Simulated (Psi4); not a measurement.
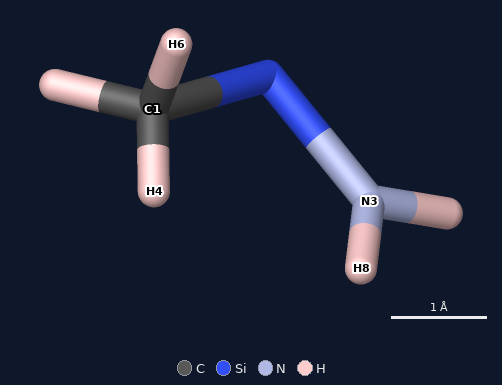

**Figure 1.** The structure as given in the input (stick view, seen at a tilt; atoms are numbered from 1 in the order of the input).

## Single-point calculation, with input and output: CH$_{5}$NSi

- system: CH$_{5}$NSi, SMILES C[Si]N
- method: M06-2X/def2-SVP, RKS (Psi4 1.11)

Input (calc.in)
```
memory 1.6 GB

molecule mol {
  C
  Si 1 r2
  N 2 r3 1 a3
  H 1 r4 2 a4 3 d4
  H 1 r5 4 a5 2 d5
  H 1 r6 4 a6 5 d6
  H 3 r7 2 a7 1 d7
  H 3 r8 7 a8 2 d8

  r2 = 1.90419
  r3 = 1.708855
  a3 = 98.74789
  r4 = 0.93
  a4 = 114.97524
  d4 = -19.72941
  r5 = 1.093918
  a5 = 108.76566
  d5 = 124.80469
  r6 = 1.097964
  a6 = 108.01639
  d6 = 114.69262
  r7 = 1.00786
  a7 = 121.72864
  d7 = -178.27487
  r8 = 1.010089
  a8 = 112.12626
  d8 = -179.70656
  units angstrom
  symmetry c1
}


energy_value = energy("m06-2x/def2-SVP")
```

Machine: 1 thread of AMD EPYC (Zen 3), 192 GiB of memory available, shared host.

Run as:
```bash
psi4 calc.in calc.out -n 1
```

The program's output
```
Psi4 1.11 release

   => Loading Basis Set <=

    Name: DEF2-SVP
    Role: ORBITAL
    Keyword: BASIS

         ---------------------------------------------------------
                                   SCF
                              RKS Reference
                        1 Threads,   1525 MiB Core
         ---------------------------------------------------------

  ==> Geometry <==

    Molecular point group: c1
    Full point group: C1

    Geometry (in Angstrom), charge = 0, multiplicity = 1:

       Center              X                  Y                   Z               Mass
    ------------   -----------------  -----------------  -----------------  -----------------
         C            0.002375876395     0.473457452635    -1.474560729110    12.000000000000
         SI           0.002375876395     0.473457452635     0.429629270890    27.976926534650
         N            0.002375876395    -1.215518628476     0.689523881185    14.003074004430
         H            0.286966684815    -0.320090143417    -1.867231436654     1.007825032230
         H            0.610967523545     1.295801849233    -1.861888098563     1.007825032230
         H           -1.023898639695     0.670160321463    -1.811597143040     1.007825032230
         H           -0.023430842092    -1.609068274894     1.617012139162     1.007825032230
         H            0.022141231319    -1.928378611113    -0.025822023829     1.007825032230

  Running in c1 symmetry.

  Rotational constants: A =      0.67266  B =      0.25126  C =      0.18915 [cm^-1]
  Rotational constants: A =  20165.75763  B =   7532.53194  C =   5670.69297 [MHz]
  Nuclear repulsion =  101.081482915471611

  Charge       = 0
  Multiplicity = 1
  Electrons    = 32
  Nalpha       = 16
  Nbeta        = 16

  ==> Algorithm <==

  SCF Algorithm Type is DF.
  DIIS enabled.
  MOM disabled.
  Fractional occupation disabled.
  Guess Type is SAD.
  Energy threshold   = 1.00e-06
  Density threshold  = 1.00e-06
  Integral threshold = 1.00e-12

  ==> Primary Basis <==

  Basis Set: DEF2-SVP
    Blend: DEF2-SVP
    Number of shells: 35
    Number of basis functions: 71
    Number of Cartesian functions: 74
    Spherical Harmonics?: true
    Max angular momentum: 2

  ==> DFT Potential <==

   => LibXC <=

    Version 7.1.2

   => Composite Functional: M06-2X <=

    Deriv               =              1
    GGA                 =           TRUE
    Meta                =           TRUE

    Exchange Hybrid     =           TRUE
    MP2 Hybrid          =          FALSE

   => Exchange Functionals <=

    1.0000   XC_HYB_MGGA_X_M06_2X

   => Exact (HF) Exchange <=

    0.5400               HF

   => Correlation Functionals <=

    1.0000   XC_MGGA_C_M06_2X

   => LibXC Density Thresholds  <==

    XC_MGGA_C_M06_2X:  1.00E-12
    XC_HYB_MGGA_X_M06_2X:  1.00E-15

   => Molecular Quadrature <=

    Radial Scheme          =       TREUTLER
    Pruning Scheme         =           NONE
    Nuclear Scheme         =       TREUTLER

    Blocking Scheme        =         OCTREE
    BS radius alpha        =              1
    Pruning alpha          =              1
    Radial Points          =             75
    Spherical Points       =            302
    Total Points           =         172838
    Total Blocks           =           1344
    Max Points             =            256
    Max Functions          =             71
    Weights Tolerance      =       1.00E-15

   => Loading Basis Set <=

    Name: (DEF2-SVP AUX)
    Role: JKFIT
    Keyword: DF_BASIS_SCF

  ==> Integral Setup <==

  DFHelper Memory: AOs need 0.016 GiB; user supplied 0.381 GiB.
  SCF_SUBTYPE=INCORE selected. In-core MEM_DF algorithm will be used.
  Using in-core AOs.

  ==> MemDFJK: Density-Fitted J/K Matrices <==

    J tasked:                   Yes
    K tasked:                   Yes
    wK tasked:                   No
    Memory [MiB]:               390
    Algorithm:                 Core
    Schwarz Cutoff:           1E-12
    Mask sparsity (%):       0.3967
    Fitting Condition:        1E-10

   => Auxiliary Basis Set <=

  Basis Set: (DEF2-SVP AUX)
    Blend: DEF2-UNIVERSAL-JKFIT
    Number of shells: 118
    Number of basis functions: 370
    Number of Cartesian functions: 437
    Spherical Harmonics?: true
    Max angular momentum: 4

  Cached 100.0% of DFT collocation blocks in 0.736 [GiB].

  Minimum eigenvalue in the overlap matrix is 1.0663309728E-02.
  Reciprocal condition number of the overlap matrix is 1.9573938664E-03.
    Using symmetric orthogonalization.

  ==> Pre-Iterations <==

  SCF Guess: Superposition of Atomic Densities via on-the-fly atomic UHF (no occupation information).

   -------------------------
    Irrep   Nso     Nmo
   -------------------------
     A         71      71
   -------------------------
    Total      71      71
   -------------------------

  ==> Iterations <==

                           Total Energy        Delta E     RMS |[F,P]|

   @DF-RKS iter SAD:  -384.53942141703641   -3.84539e+02   0.00000e+00
   @DF-RKS iter   1:  -384.80406300142300   -2.64642e-01   1.09308e-02 ADIIS/DIIS
   @DF-RKS iter   2:  -384.77904854128616    2.50145e-02   1.12446e-02 ADIIS/DIIS
   @DF-RKS iter   3:  -385.09169371823850   -3.12645e-01   1.41634e-03 ADIIS/DIIS
   @DF-RKS iter   4:  -385.09627994797955   -4.58623e-03   4.80604e-04 ADIIS/DIIS
   @DF-RKS iter   5:  -385.09686360698379   -5.83659e-04   7.34363e-05 DIIS
   @DF-RKS iter   6:  -385.09688096441636   -1.73574e-05   1.58652e-05 DIIS
   @DF-RKS iter   7:  -385.09688170059133   -7.36175e-07   2.84148e-06 DIIS
   @DF-RKS iter   8:  -385.09688173066689   -3.00756e-08   5.77911e-07 DIIS
  Energy and wave function converged.

  ==> Post-Iterations <==

   Electrons on quadrature grid:
      Ntotal   =   31.9999991019 ; deviation = -8.981e-07

    Orbital Energies [Eh]
    ---------------------

    Doubly Occupied:

       1A    -66.992613     2A    -14.750964     3A    -10.504880
       4A     -5.532789     5A     -3.844996     6A     -3.842140
       7A     -3.839704     8A     -0.942078     9A     -0.783751
      10A     -0.569675    11A     -0.565130    12A     -0.486221
      13A     -0.454241    14A     -0.391541    15A     -0.348573
      16A     -0.252424

    Virtual:

      17A      0.000640    18A      0.081548    19A      0.104493
      20A      0.147136    21A      0.156712    22A      0.177546
      23A      0.206740    24A      0.227096    25A      0.253025
      26A      0.397727    27A      0.434024    28A      0.472345
      29A      0.477778    30A      0.524285    31A      0.568349
      32A      0.595906    33A      0.620107    34A      0.654104
      35A      0.666799    36A      0.729868    37A      0.742473
      38A      0.761114    39A      0.805827    40A      0.814864
      41A      0.828222    42A      0.855090    43A      0.955307
      44A      0.972858    45A      1.039638    46A      1.094879
      47A      1.307532    48A      1.322292    49A      1.330612
      50A      1.634913    51A      1.675632    52A      1.777093
      53A      1.822388    54A      1.875644    55A      1.893232
      56A      1.931863    57A      1.996660    58A      2.145100
      59A      2.194021    60A      2.243303    61A      2.334068
      62A      2.500490    63A      2.527630    64A      2.564010
      65A      2.623726    66A      2.758971    67A      2.827488
      68A      2.958290    69A      3.143194    70A      3.327657
      71A      3.348694

    Final Occupation by Irrep:
              A
    DOCC [    16 ]
    NA   [    16 ]
    NB   [    16 ]

  @DF-RKS Final Energy:  -385.09688173066689

   => Energetics <=

    Nuclear Repulsion Energy =            101.0814829154716108
    One-Electron Energy =                -730.4773536575721664
    Two-Electron Energy =                 261.0636530342493984
    DFT Exchange-Correlation Energy =     -16.7646640228157615
    Empirical Dispersion Energy =           0.0000000000000000
    VV10 Nonlocal Energy =                  0.0000000000000000
    Total Energy =                       -385.0968817306668939

Computation Completed

Properties will be evaluated at   0.000000,   0.000000,   0.000000 [a0]

Properties computed using the SCF density matrix

 Multipole Moments:

 ------------------------------------------------------------------------------------
     Multipole            Electronic (a.u.)      Nuclear  (a.u.)        Total (a.u.)
 ------------------------------------------------------------------------------------

 L = 1.  Multiply by 2.5417464519 to convert [e a0] to [Debye]
 Dipole X            :          0.1145733           -0.1192519           -0.0046786
 Dipole Y            :          0.9387437           -1.7594412           -0.8206975
 Dipole Z            :          3.4815975           -3.6951969           -0.2135994
 Magnitude           :                                                    0.8480513

 ------------------------------------------------------------------------------------

	total time  =         13 seconds =       0.22 minutes

    Psi4 run time: 0:00:13.19
```

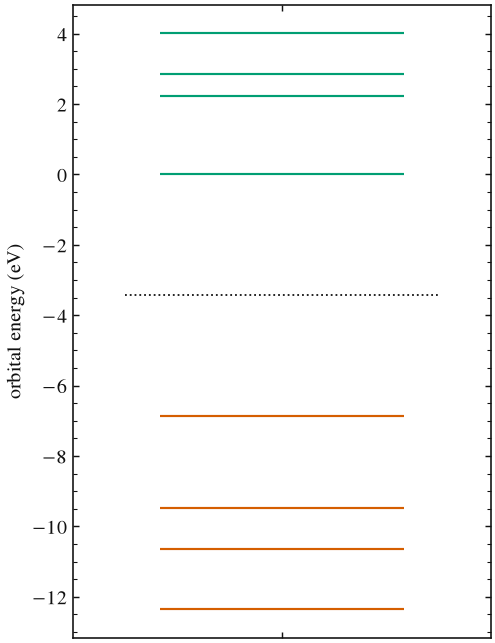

**Figure 2.** Orbital energies near the frontier; the dotted line parts filled from empty levels, and levels within 0.02 eV of each other stand side by side. Highest filled −6.87 eV, lowest empty 0.02 eV, 6.89 eV apart.

Results in brief

- outcome: converged
- total energy: −385.096882 hartree
- basis functions: 71
- HOMO: −6.87 eV
- LUMO: 0.02 eV
- dipole moment: 2.16 D
- wall time: 15 s
- peak memory: 0.96 GiB
